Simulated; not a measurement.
**Mo2C3: further runs on a relaxed guess**

The task, for Mo2C3: see whether it has a gap, which orbitals make up the states near it and how charge is shared.

Computed with an electronic-structure code (DFT PBE, scalar-relativistic, plane waves, PAW, unless a step's input says otherwise).

1 further run of the same task is left out (set aside as unsound or not needed).

### 1 The starting structure

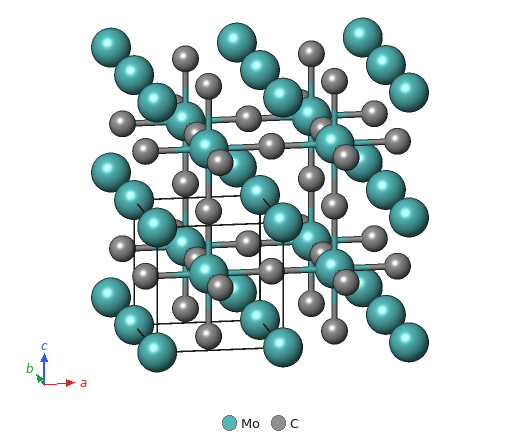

The starting structure, seen slightly off an axis (molybdenum teal, carbon grey). 2×2×2 cells are drawn. Atoms on the faces are drawn again on the opposite ones.

As a file:

```xyz
5
Lattice="3.9870 0.0000 0.0000 0.0000 3.9870 0.0000 0.0000 0.0000 3.9870" Properties=species:S:1:pos:R:3 pbc="T T T"
Mo    1.9935    1.9935    1.9935
Mo    0.0000    0.0000    0.0000
C     0.0000    1.9935    1.9935
C     1.9935    0.0000    1.9935
C     1.9935    1.9935    0.0000
```

It is the end of an earlier relaxation with the same method, from a generated guess; it is a trial structure. At a tolerance of 0.05 Å it has space group Pm-3m (No. 221); it has 12.68 Å³/atom, an uncorrected energy of +2.10 eV/atom over the elements.

### 2 Static run: bands, density of states and charges

Input file input.yaml:

```yaml
crystal:
  lattice:
    - [3.986980159, 0.0, 0.0]
    - [0.0, 3.986980159, 0.0]
    - [0.0, 0.0, 3.986980159]
  atoms:
    - { symbol: Mo, position: [0.5, 0.5, 0.5] }
    - { symbol: Mo, position: [0.0, 0.0, 0.0], spin: 2.16 }
    - { symbol: C, position: [0.0, 0.5, 0.5] }
    - { symbol: C, position: [0.5, 0.0, 0.5] }
    - { symbol: C, position: [0.5, 0.5, 0.0] }
basis:
  ecutwfc: 420
kpoints:
  mp_grid: { grid: [10, 10, 10] }
  band_path:
    path:
      - [[0.0, 0.0, 0.0], [0.0, 0.5, 0.0], [0.5, 0.5, 0.0], [0.0, 0.0, 0.0], [0.5, 0.5, 0.5], [0.0, 0.5, 0.0]]
      - [[0.5, 0.5, 0.5], [0.5, 0.5, 0.0]]
    npoints: 14
hamiltonian:
  xc: pbe
scf:
  occupations: { method: gaussian, width: 0.1 }
  n_extra_bands: 12
output:
  forces: true
  stress: true
  eigenvalues: true
  populations: true
  dos: { projected: true, de: 0.02, nscf_kmesh: { grid: [12, 12, 12] } }
  bader: true
  write_density: true
  write_potential: true
  elf: true
  volumetric_format: npy
magnetization:
  spin_polarized: true
checkpoint:
  read: start.run
  write: ck
  compress: false
  write_wavefunctions: false
  write_every: 100000
```

Run with:

```sh
> dft run input.yaml --threads 1 --pin off --max-ram 2048MiB --backend cpu --events-out ev --progress --plain --runs-dir out
```

The program printed:

```text
Warning: checkpoint.read: spin seed differs: saved 8dd43cc710f9…, current 55872f987d4b…; the loaded state replaces the seed-built initial guess (but the starting_ns of a DFT+U solve that opens without the state's occupation matrices), so the run may converge into the producing seed's basin, or, where the symmetry group that follows from this deck's starting moments and starting_ns does not hold the saved magnetisation, lose that magnetisation at its first build. Where atoms have moved since the state was saved, this difference can also decide whether moments are moved with them. A self-consistent run of this deck without the state starts from its starting moments and, under a DFT+U term, its starting_ns
Warning: RAYON_NUM_THREADS=1 ignored (pool sized by the plan → 1); use --threads N
scf.n_extra_bands = 12 over 20 filled bands (N_el = 40.0): the run solves 32 bands
Engine: dft, x86_64-unknown-linux-gnu
Pseudopotentials: kind: paw
Pseudopotential: Mo, paw, valence charge 14, recommended cutoff 420 eV (normal), Mo.paw
Pseudopotential: C, paw, valence charge 4, recommended cutoff 420 eV (normal), C.paw
Functional definition: PBE
  parameter kappa = 0.804
  parameter beta = 0.06672455060314922
  exchange = pbe_x(kappa = kappa, mu = beta*pi^2/3)
  correlation = pbe_c(beta = beta)
Crystal: 5 atoms, lattice volume = 63.377 Å³
Basis set: ecut = 420 eV, 1237 PW (Γ), exchange–correlation on 54×54×54 points (8 copies of the dense FFT grid, shifted against one another)
Bands: 32, of which v1, the nominal top of the filled ones, is band 20 counted from 1 (19 counted from 0)
Symmetry: 48 space group operations
Space group: Pm-3m (ITA 221), of the structure as read, at distance tolerance 4.0e-5 Å
Magnetic group: BNS 221.92 (UNI 1594), of the structure as read, at distance tolerance 4.0e-5 Å
k-points: 56 of 1000
Non-local potential: Mo, projectors of the file, l = 0: 3, l = 1: 2, l = 2: 2, l = 3: 1
Non-local potential: C, projectors of the file, l = 0: 2, l = 1: 2, l = 2: 1
PAW form: soft (Blöchl's): semilocal exchange-correlation on the pseudo side does not see the compensation charge
PAW one-centre angular grid: Mo, 590 points (default); XC on 64 Gauss nodes
PAW one-centre angular grid: C, 110 points (default); XC on 64 Gauss nodes
Initial density: read from a saved state, or passed on in memory by an earlier SCF of this step, an earlier step, the calling program or the single point that the run made first
Stability of the state it starts from, as read at its close in the collinear treatment: not read negative (Ritz values of 1 − χ₀K, real part plus size of imaginary part, from 0.73 to 2.8, by its mixing steps under the symmetry group of the SCF that read it); its run was given moments
Starting moments: Σ|m| = 2.16 μB on 1 of 5 sites; this step starts from the density that it was given
Initial wavefunctions: pseudopotential atomic-orbital guess
Functional: x = pbe(κ = 0.804, μ = 0.2195149727645171), c = pbe(β = 0.06672455060314922)
iter 1 solved again at ethr=1.96e-7 eV; its pass at ethr=3.10e-3 eV (dr2=7.84e-5 eV) is discarded
SCF iter   1: F=—  HF=-10654.405584 eV  |F-HF|=—  |Δ(HF+E_count)|=         —  Δρ=4.34e-7 (↑4.34e-7 ↓3.75e-7)  dr2=3.83e-10  dr2_m=1.95e-11  M=1.892 μB ∫|m|=2.727 μB  β_m=0.30  ethr=1.96e-7  ⟨swp⟩=2.7  Hψ=22956  notcnv=0
eigensolver tolerance schedule: the retry pair's looser diagonalisation over-reported the residual by 205045.70 of it (diagonalisation noise at an unbounded share of the residual, at the tolerance the schedule requests for it); recorded, not acted on — ethr = c·dr2/N_el stays at c = 1.0e-1
preconditioner: auto → Kerker (q_TF=auto, 2.527 Å⁻¹)  [metal: Δε(μ)=0.002 eV  Ē_g=8.854 eV  σ=0.100 eV  W_gap=0.01  n_scr=18 (ndim 8)  ℏωp=22.9 eV  f_vac=0.000  D(μ)=2.66/eV (n_scr^D=26)]
spin=Collinear: Kerker preconditioning applied to the charge; magnetization (m = ρ↑ − ρ↓) channel mixes plain (no charge-response kernel on spin).
SCF iter   2: F=-10654.405584 eV  HF=-10654.405584 eV  |F-HF|=1.47e-10  |Δ(HF+E_count)|=   1.69e-8  Δρ=2.67e-7 (↑2.67e-7 ↓1.73e-7)  dr2=1.71e-10  dr2_m=4.11e-12  M=1.892 μB ∫|m|=2.727 μB  ethr=1.00e-12  ⟨swp⟩=9.4  Hψ=18792  notcnv=0
SCF 1 converged in 2 iterations: F = -10654.405584 eV  dr2 = 1.71e-10
NSCF: frozen V_eff on 86 k-points
NSCF: frozen V_eff on 84 k-points
SCF converged after 2 iterations
Magnetization: 1.8921 μB (20.9460 up, 19.0540 down)
Absolute magnetization: 2.7290 μB (∫|ρ↑−ρ↓|, with the PAW one-centre terms)
Spin contamination: 0.2571 ħ² per cell (⟨S²⟩ above its minimum at these occupations)
Per-site moments (μB) at R_I (Å): [(0.005139650945479027, 0.82231465779375), (1.96337707054118, 1.1629285415901118), (-0.09772623978420858, 0.82231465779375), (-0.09772623978420847, 0.82231465779375), (-0.09772623978420868, 0.82231465779375)]
Free energy (F): -10654.405584 eV
Harris-Foulkes:  -10654.405584 eV  (|F-HF|=1.47e-10)
Internal energy: -10654.392260 eV  (E = F + TS)
E sigma→0 (E₀):  -10654.398922 eV
Entropy (-TS):   -0.013324 eV (-2.665 meV/atom)
Fermi energy:    13.007779 eV
--- Per-component energies (eV) ---
  E_band       = -260.807867
  E_kinetic    = 1127.130087
  E_local      = -2404.382028  (includes V_loc(G=0)·N_el)
  E_nonlocal   = 370.612862
  E_hartree    = 788.411199
  E_xc         = -504.114093
  E_vxc        = -627.095967  (∫ρ·V_xc dr)
  E_paw        = -6697.303564  (= ΣΔE_a)
  E_vpaw       = -303.895723  (= ΣTr[D̂ρ^β])
  E_aug_tail   = 0.000134  (compensation charges beyond the density's cutoff)
  E_ewald      = -3334.746859
  E_smearing   = -0.013324  (= −TS)
  E_closure    = 0.000000  (closes the sum)
  Σ components = -10654.405584   (vs F -10654.405584, Δ=0.00e0)
--- Forces (eV/Å), atoms counted from 1 ---
  atom   1  Mo    -0.00000000    -0.00000000     0.00000000
  atom   2  Mo     0.00000000     0.00000000     0.00000000
  atom   3  C     -0.00000000    -0.00000000    -0.00000000
  atom   4  C      0.00000000     0.00000000    -0.00000000
  atom   5  C      0.00000000     0.00000000     0.00000000
  max |Σ_I F_I| component: 8.10e-29 eV/Å
--- Stress (GPa, compression-positive) ---
        0.000888       0.000000       0.000000
       -0.000000       0.000888       0.000000
        0.000000       0.000000       0.000888
  P = ⅓ Tr σ = 0.0009 GPa (0.009 kbar)
--- Band table (eV; the first three rows and the last of 112) ---
  k-point 0 ↑: bands = ["-49.2551", "-47.9532", "-23.3308", "-23.3308", "-23.3308", "-22.2053", "-22.2053", "-22.2053", "0.5329", "2.8635", "2.8635", "10.3545", "10.3545", "10.3545", "11.2754", "11.2754", "11.2754", "11.4646", "11.4646", "13.2263", "13.2263", "13.2263", "13.4880", "13.4880", "13.4880", "14.7649", "14.7649", "14.7649", "16.3612", "18.5136", "18.5136", "25.1929"]
  k-point 1 ↑: bands = ["-49.2551", "-47.9532", "-23.3322", "-23.3305", "-23.3305", "-22.2075", "-22.2053", "-22.2053", "0.6173", "2.8846", "2.9052", "10.0793", "10.2469", "10.2469", "11.0040", "11.0040", "11.1521", "11.3197", "11.5453", "13.3823", "13.3823", "13.4260", "13.5559", "13.7595", "13.7595", "14.1586", "14.9267", "14.9267", "16.6753", "18.4933", "19.1223", "24.5971"]
  k-point 2 ↑: bands = ["-49.2549", "-47.9532", "-23.3359", "-23.3295", "-23.3295", "-22.2133", "-22.2052", "-22.2052", "0.8523", "2.9411", "3.0176", "9.4415", "10.0063", "10.0063", "10.5020", "10.5020", "10.5804", "11.4495", "11.7064", "13.0705", "13.2504", "13.6087", "13.6087", "14.1748", "14.3339", "14.3339", "15.4514", "15.4514", "17.4298", "18.4349", "20.2066", "23.5727"]
  k-point 55 ↓: bands = ["-47.9483", "-47.8427", "-22.2164", "-22.2164", "-22.2164", "-21.7790", "-21.7790", "-21.7790", "3.9402", "3.9402", "3.9402", "7.3102", "7.3102", "7.3102", "7.7938", "7.7938", "8.3135", "14.2432", "14.2432", "14.2432", "14.4118", "14.4118", "15.1476", "15.1476", "15.1476", "16.0822", "16.9910", "16.9910", "16.9910", "25.6566", "25.6566", "25.8490"]
--- Löwdin populations: 5 sites ---
  site symbol       q [e]    m [muB]
     0     Mo     13.3283     0.0206
     1     Mo     13.0473     2.3324
     2      C      4.5034    -0.1551
     3      C      4.5034    -0.1551
     4      C      4.5034    -0.1551
  spilling = 0.002851 (of n_electrons = 40.000000)
--- Bader charges: 5 sites ---
  site symbol  charge [e]  shift [e]    m [muB]
     0     Mo      1.6336     0.0025    -0.0035
     1     Mo      1.3105     0.0000     2.2255
     2      C     -0.9814     0.0008    -0.1100
     3      C     -0.9814     0.0008    -0.1100
     4      C     -0.9814     0.0008    -0.1100
  estimated error of the sums over rays = 6.3e-4 e
```

Run time: 52 s. Hardware: 1 thread of Intel Xeon 6975P-C (Granite Rapids), shared host; peak memory 0.46 GiB.

start.run is the saved state of the run that this one goes on from.

By site:

| atom | moment in the atom's sphere (μB) | Löwdin electrons | Bader charge (e) | Bader volume (Å³) |
| --- | --- | --- | --- | --- |
| Mo1 | 0.01 | 13.33 | +1.63 | 10.2 |
| Mo2 | 1.96 | 13.05 | +1.31 | 16.8 |
| C3 | -0.10 | 4.50 | -0.98 | 12.2 |
| C4 | -0.10 | 4.50 | -0.98 | 12.2 |
| C5 | -0.10 | 4.50 | -0.98 | 12.2 |

bands.tsv at the labelled points (eV, zero at the Fermi level; the bands nearest the Fermi level):

```
point  band 18 dn  band 20 up  band 21 up  band 19 dn  band 22 up  band 20 dn  band 23 up  band 21 dn
    Γ       -0.01        0.22        0.22       -0.01        0.22       -0.01        0.48        0.11
    X       -2.02       -0.56       -0.50       -0.51        0.83        0.48        0.83        0.96
    M       -1.19       -0.84        0.04       -0.06        0.06        0.56        0.61        0.84
    Γ       -0.01        0.22        0.22       -0.01        0.22       -0.01        0.48        0.11
    R        1.24       -0.10       -0.10        1.24       -0.10        1.24        2.16        1.40
    X       -2.02       -0.56       -0.50       -0.51        0.83        0.48        0.83        0.96
    R        1.24       -0.10       -0.10        1.24       -0.10        1.24        2.16        1.40
    M       -1.19       -0.84        0.04       -0.06        0.06        0.56        0.61        0.84
```

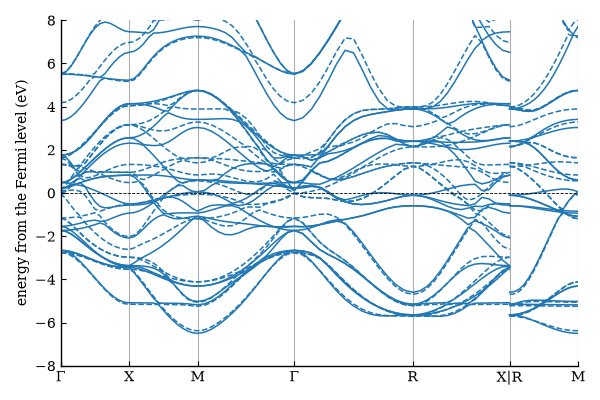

Bands along the path. Spin down is dashed. Deeper bands lie below the window drawn.

Counts of states by energy window (eV from the Fermi level), total and by projection:

```
from  to  total  Mo 4d  C 2p
  -8  -7   0.00   0.00  0.00
  -7  -6   0.13   0.06  0.07
  -6  -5   1.99   0.85  1.03
  -5  -4   3.83   1.69  1.96
  -4  -3   3.42   1.45  1.82
  -3  -2   1.23   0.51  0.65
  -2  -1   2.57   1.31  1.04
  -1   0   4.75   2.54  1.79
   0   1   3.62   2.19  1.24
   1   2   3.81   2.46  1.17
   2   3   3.85   1.54  2.04
   3   4   3.39   1.42  1.51
   4   5   1.62   0.65  0.78
   5   6   0.58   0.14  0.11
```

Below -8 eV lie 22 or so more states.

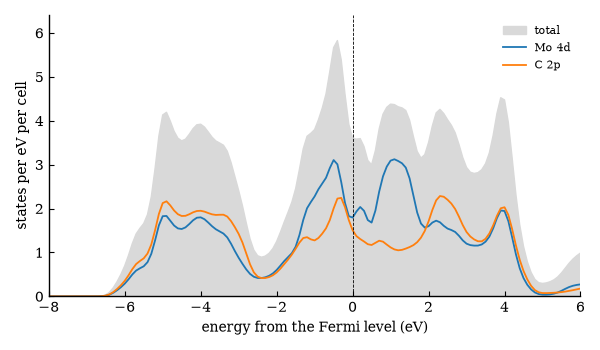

Total and projected density of states, smoothed over about 0.40 eV.

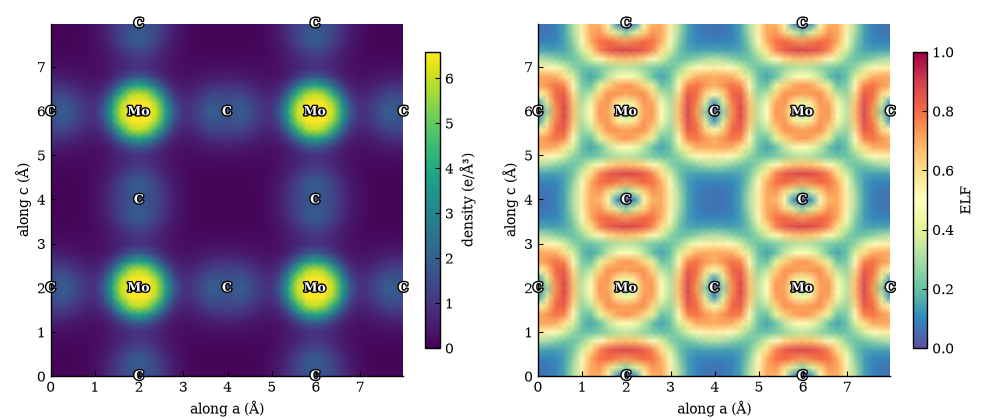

Density (left) and ELF (right) in a lattice plane of the grid's cell (edges 3.99 and 3.99 Å, at 0.500 of the third edge), which holds Mo and C. Only atoms in the plane are labelled. Both are smooth fields of the valence electrons: close to the nuclei they are not physical.

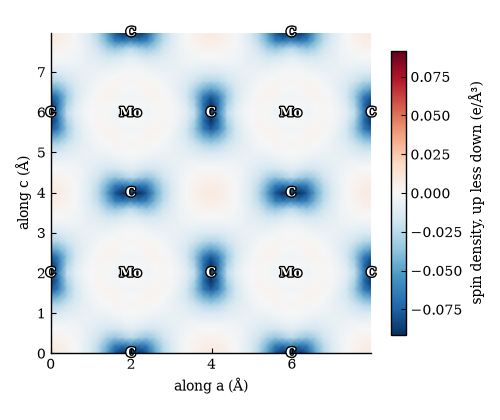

Spin density in a lattice plane of the grid's cell (edges 3.99 and 3.99 Å, at 0.500 of the third edge), which holds Mo and C.

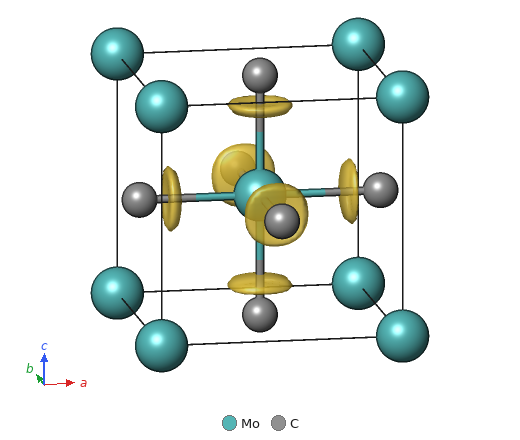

Surface of ELF = 0.82, drawn in one cell.

Maxima of ELF outside the ion cores: 0.88 in the shell around C, 0.6 Å from C.

### 3 A run with other settings

Input file input.yaml:

```yaml
crystal:
  lattice:
    - [3.986980159, 0.0, 0.0]
    - [0.0, 3.986980159, 0.0]
    - [0.0, 0.0, 3.986980159]
  atoms:
    - { symbol: Mo, position: [0.5, 0.5, 0.5] }
    - { symbol: Mo, position: [0.0, 0.0, 0.0], spin: 2.16 }
    - { symbol: C, position: [0.0, 0.5, 0.5] }
    - { symbol: C, position: [0.5, 0.0, 0.5] }
    - { symbol: C, position: [0.5, 0.5, 0.0] }
basis:
  ecutwfc: "30 meV"
kpoints:
  mp_grid: { grid: [10, 10, 10] }
hamiltonian:
  xc: pbe
scf:
  occupations: { method: gaussian, width: 0.1 }
  max_iter: 75
output:
  forces: true
  eigenvalues: true
  stress: true
magnetization:
  spin_polarized: true
```

Run with:

```sh
> dft run input.yaml --threads 1 --pin off --max-ram 2048MiB --backend cpu --events-out ev --progress --plain --runs-dir out
```

The program printed:

```text
Error: inconsistent input (basis.ecutwfc, kpoints): the smallest per-k basis holds n_pw = 0 plane waves (k-point 1, counted from 0 among those solved) but the deck needs at least 22 band(s) per channel, and no run solves more bands than the smallest per-k basis has plane waves; raise basis.ecutwfc until the smallest per-k basis, which caps the automatic band count, holds at least 22 plane waves
```

Run time: 0.06 s. Hardware: 1 thread of Intel Xeon 6975P-C (Granite Rapids), shared host; peak memory 0.081 GiB.

### 4 Why it ended so

The run ended at the input check. Its message: «inconsistent input (basis.ecutwfc, kpoints): the smallest per-k basis holds n_pw = 0 plane waves (k-point 1, counted from 0 among those solved) but the deck needs at least 22 band(s) per channel ...»

The suspect setting: basis.ecutwfc is 30 meV. The unit is at fault. At this value the smallest basis holds 0 plane waves, fewer than the 22 bands to be solved.

The cure: set basis.ecutwfc to 420.

### 5 Summary of results

| quantity | value |
| --- | --- |
| gap | none (metal) |
| states at the Fermi level | 3.37 per eV per cell |
| Bader charges | Mo +1.31 to +1.63, C -0.98 e |

In words: It comes out metallic. Of the projected weight within 0.25 eV of the Fermi level, the largest part is Mo 4d (51 %) and C 2p (42 %). Bader charges reach 1.6 e, so charge transfer in this metal is strong. Other magnetic orders were not searched.
